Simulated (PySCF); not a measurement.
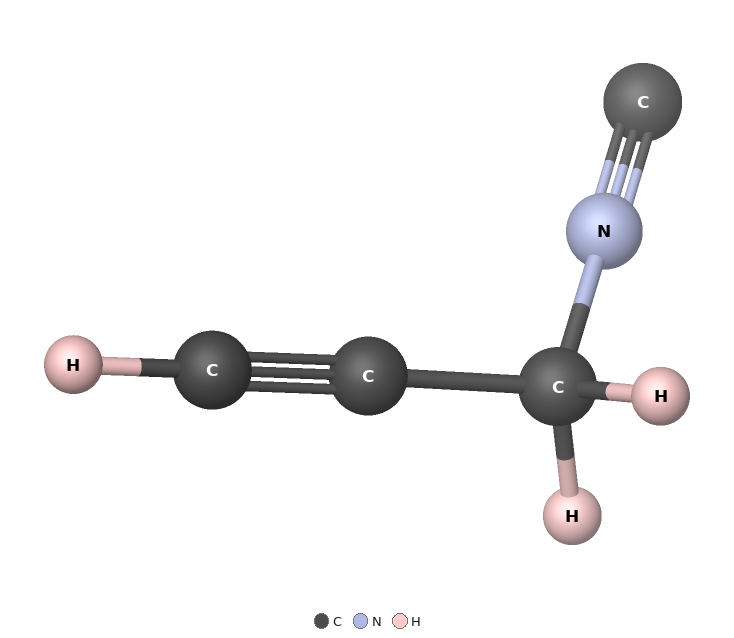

Ball-and-stick drawing of a structure. Double and triple bonds are drawn as two and three sticks.

Computed geometry: PBE0-D3(BJ)/def2-SVP optimisation. No frequency run is at hand to confirm it as a minimum.

Describe the molecule.

It has 8 atoms: 4 carbon, 3 hydrogen and 1 nitrogen (C₄H₃N). SMILES: `[C-]#[N+]CC#C`. It has no ring. Among its groups: alkyne. This geometry has Cs symmetry. Coordination: 1 N linear; 1 C tetrahedral; 2 C linear.

The parts below concern this one geometry. Atoms keep their numbers from picture to picture.

**Shape**

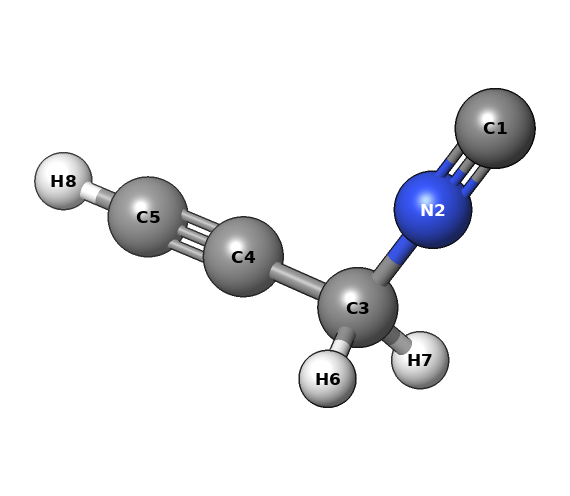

Numbered structure. No frequency run is at hand to confirm it as a minimum.

List the bonds and their lengths.

| bond | length (Å) | order |
| --- | --- | --- |
| C1–N2 | 1.173 | triple |
| N2–C3 | 1.415 | single |
| C3–C4 | 1.461 | single |
| C3–H6 | 1.103 | single |
| C3–H7 | 1.103 | single |
| C4–C5 | 1.208 | triple |
| C5–H8 | 1.075 | single |

**NMR shielding**

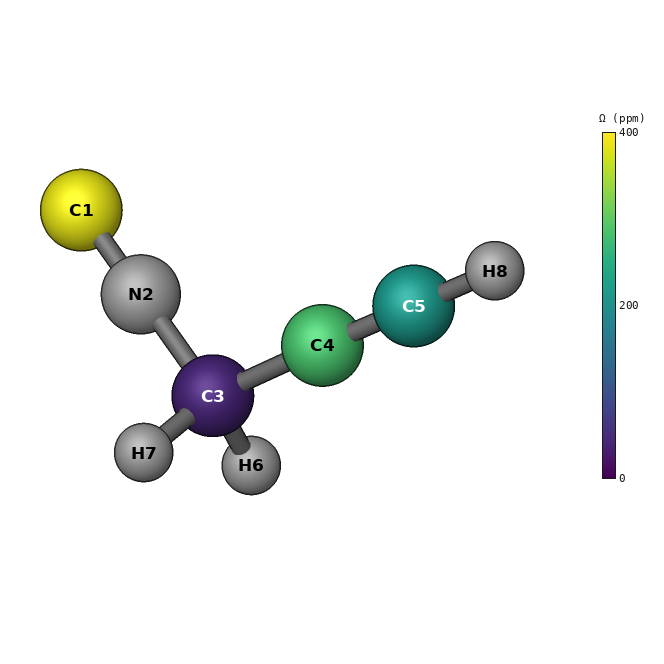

The C atoms are coloured by the span of their shielding tensor. No frequency run is at hand to confirm it as a minimum. Level of theory: GIAO PBE0/pcSseg-1 NMR shielding, non-relativistic, gas phase (PySCF 2.14.0). Principal shieldings σ11 ≤ σ22 ≤ σ33, span Ω = σ33 − σ11, skew κ = 3(σiso − σ22)/Ω.

Question: Which C atom has the most anisotropic shielding?

Answer: C1, with a span of 386 ppm.

Give the shielding tensors of the C atoms.

```csv
atom,σ11,σ22,σ33,σiso,Ω,κ
C1,−129.8,−127.6,255.9,−0.5,385.7,0.99
C3,135.3,147.0,178.8,153.7,43.5,0.46
C4,11.4,12.8,296.3,106.8,284.9,0.99
C5,32.1,34.4,245.5,104.0,213.4,0.98
```

Shieldings and span in ppm.

**Charges**

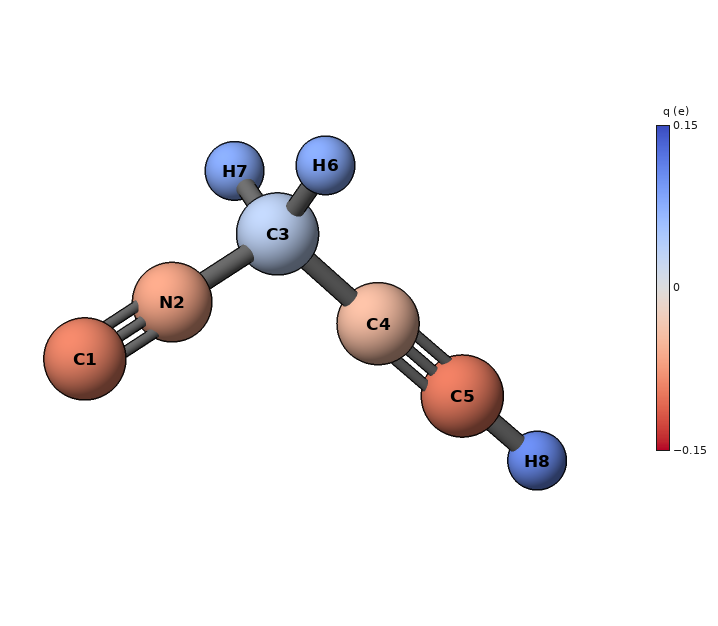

Atoms are coloured by their Hirshfeld charges. No frequency run is at hand to confirm it as a minimum. Properties computed with PBE0/pcSseg-1, gas phase (PySCF 2.14.0).

Question: Which atom carries the highest charge (most positive or least negative)?

Answer: H8 (0.10 e).

Question: And the lowest?

Answer: C1, C5 (−0.09 e).

Give the Hirshfeld charges atom by atom.

```
atom  value (e)
  C1      −0.09
  N2      −0.06
  C3       0.03
  C4      −0.04
  C5      −0.09
  H6       0.08
  H7       0.08
  H8       0.10
```

**Core levels**

No frequency run is at hand to confirm it as a minimum. Level of theory: delta-SCF UKS SCAN, pcX-2 on the ionised atom, pcseg-1 elsewhere, spin-free X2C (PySCF 2.14.0).

Give the core-electron binding energies (to vacuum) of C1 1s, N2 1s, C3 1s, C4 1s, C5 1s.

```tsv
atom	level	binding energy (eV)
C1	1s	292.4
N2	1s	406.6
C3	1s	294.1
C4	1s	291.5
C5	1s	291.1
```

Timing: 3 timed runs behind this (inputs of 8 atoms) took 4.8 to 17 s of wall time each, on one thread of Arm Neoverse V1. Of these: PBE0/pcSseg-1 NMR shielding, 4.8 s; PBE0-D3(BJ)/def2-SVP geometry optimisation, 15 s. The times give a sense of scale, and aren't a controlled comparison. The hosts were shared with other jobs.
